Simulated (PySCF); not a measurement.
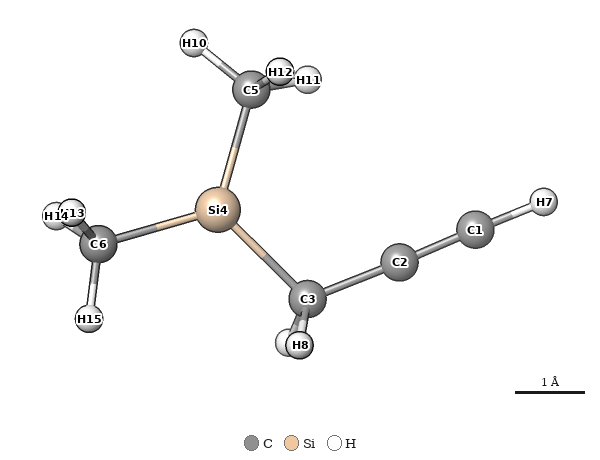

Figure 1. The structure as given in the input (ball-and-stick view, seen on its broad side; atoms are numbered from 1 in the order of the input).

# NMR shielding calculation of C5H9Si (charge +1)

- system: C5H9Si, charge +1
- method: GIAO PBE0/pcSseg-1 NMR shielding, non-relativistic, IEF-PCM water (PySCF 2.14.0)

The geometry comes from this level: PBE0-D3(BJ)/def2-SVP. It belongs to a series of runs on one base structure; here: solvent water. Figures and captions count atoms from 1; the log counts them from 0 in places.

The input
```
{"job": {"kind": "nmr", "xc": "PBE0", "basis": "pcSseg-1", "solvent": "water", "pop": false}, "charge": 1, "multiplicity": 1}
C      3.017211     1.023299    -0.179330
C      2.190753     0.140512    -0.158744
C      1.170579    -0.886818    -0.133922
Si    -0.554749    -0.225687    -0.266046
C     -0.799856     1.569981    -0.463890
C     -1.969811    -1.378361    -0.151624
H      3.770365     1.793279    -0.193391
H      1.212266    -1.499541     0.791013
H      1.297772    -1.627467    -0.951963
H     -1.801036     1.834975    -0.831957
H     -0.012300     1.993777    -1.108737
H     -0.659724     2.035345     0.532151
H     -2.632091    -1.064007     0.675719
H     -2.577539    -1.302759    -1.071975
H     -1.668194    -2.424238    -0.000404
```

The first line tells a small driver script what to run in PySCF; the rest is the geometry in Å.

Hardware: 1 CPU thread, shared host.

Launched with:
```bash
OMP_NUM_THREADS=1 python <driver script> task.json out
```

Log
```
coarse grid: 12640 points
cycle   1  E = -484.6969330528  dE =  6.495e-01  |g| = 4.943e-01  |ddm| = 3.551e+00
cycle   2  E = -484.6987598407  dE = -1.827e-03  |g| = 4.903e-01  |ddm| = 1.002e+00
cycle   3  E = -484.7592799507  dE = -6.052e-02  |g| = 8.745e-02  |ddm| = 4.822e-01
cycle   4  E = -484.7607107731  dE = -1.431e-03  |g| = 4.555e-02  |ddm| = 8.423e-02
cycle   5  E = -484.7612063712  dE = -4.956e-04  |g| = 7.433e-03  |ddm| = 2.930e-02
cycle   6  E = -484.7612194579  dE = -1.309e-05  |g| = 1.886e-03  |ddm| = 7.493e-03
cycle   7  E = -484.7612203577  dE = -8.998e-07  |g| = 2.864e-04  |ddm| = 1.688e-03
final grid: 116320 points
cycle   8  E = -484.7970192223  dE = -2.369e-05  |g| = 6.874e-03  |ddm| = 3.553e-02
cycle   9  E = -484.7970184823  dE =  7.401e-07  |g| = 7.184e-03  |ddm| = 1.005e-02
cycle  10  E = -484.7970312037  dE = -1.272e-05  |g| = 7.725e-04  |ddm| = 5.000e-03
cycle  11  E = -484.7970313260  dE = -1.223e-07  |g| = 2.956e-04  |ddm| = 6.777e-04
cycle  12  E = -484.7970313465  dE = -2.044e-08  |g| = 6.459e-05  |ddm| = 2.224e-04
cycle  13  E = -484.7970313475  dE = -1.052e-09  |g| = 1.248e-05  |ddm| = 6.542e-05
cycle  14  E = -484.7970313475  dE = -3.286e-11  |g| = 3.235e-06  |ddm| = 1.215e-05
```

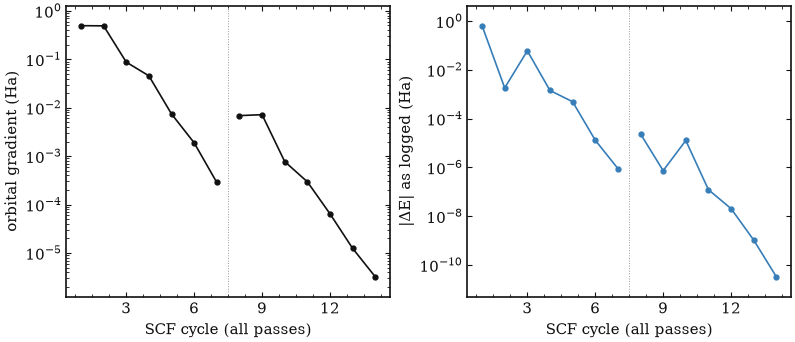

Figure 2. Convergence of the self-consistent field: orbital gradient and size of the energy change against the SCF cycle. The dotted line marks the change from a coarse to the final integration grid. The first 7 cycles use a coarse grid, the final grid takes over at cycle 8, and the field converges after 14 cycles in all.

```
converged SCF energy = -484.7970313475

GIAO shielding tensors (ppm)
atom      isotropic    diamagn.    paramagn.     s11        s22        s33       span
  0 C      103.072     257.608    -154.537     27.694     29.433    252.087    224.393
  1 C      108.159     261.628    -153.469     13.944     17.358    293.176    279.232
  2 C      163.903     259.044     -95.140    142.986    165.762    182.962     39.977
  3 Si     -33.297     883.644    -916.941   -223.153   -144.119    267.382    490.535
  4 C      173.635     259.328     -85.692    142.201    184.925    193.780     51.579
  5 C      172.964     257.931     -84.967    143.863    183.944    191.086     47.222
  6 H       28.470      32.630      -4.160     23.115     23.624     38.671     15.556
  7 H       27.768      28.421      -0.653     22.434     27.137     33.733     11.299
  8 H       27.783      27.119       0.664     22.470     27.055     33.825     11.355
  9 H       28.887      28.951      -0.064     24.503     26.747     35.411     10.908
 10 H       28.622      30.708      -2.086     23.710     27.829     34.327     10.617
 11 H       29.358      30.315      -0.957     25.013     26.756     36.304     11.291
 12 H       29.171      28.630       0.541     25.194     26.411     35.907     10.713
 13 H       29.189      27.641       1.549     25.187     26.340     36.041     10.854
 14 H       29.128      29.022       0.106     24.574     27.496     35.314     10.740
```

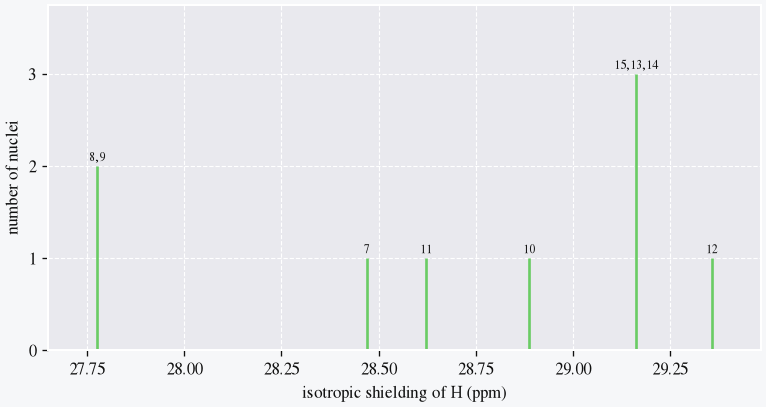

Figure 3. Isotropic shieldings of the hydrogen nuclei in this fixed geometry, labelled by atom number; shielding grows to the right, so chemical shift grows to the left. The least shielded is H8 (27.8 ppm), the most shielded H12 (29.4 ppm).

Results in brief

- outcome: converged
- total energy: −484.797031 hartree
- HOMO: −8.21 eV
- LUMO: −3.02 eV
- isotropic shielding, C: 103.1 to 173.6 ppm
- isotropic shielding, Si: −33.3 ppm
- isotropic shielding, H: 27.8 to 29.4 ppm
- wall time: 41 s
- peak memory: 0.9 GiB

Hardware: one thread of Intel Xeon at 2.5 GHz. The machine was shared with other jobs.
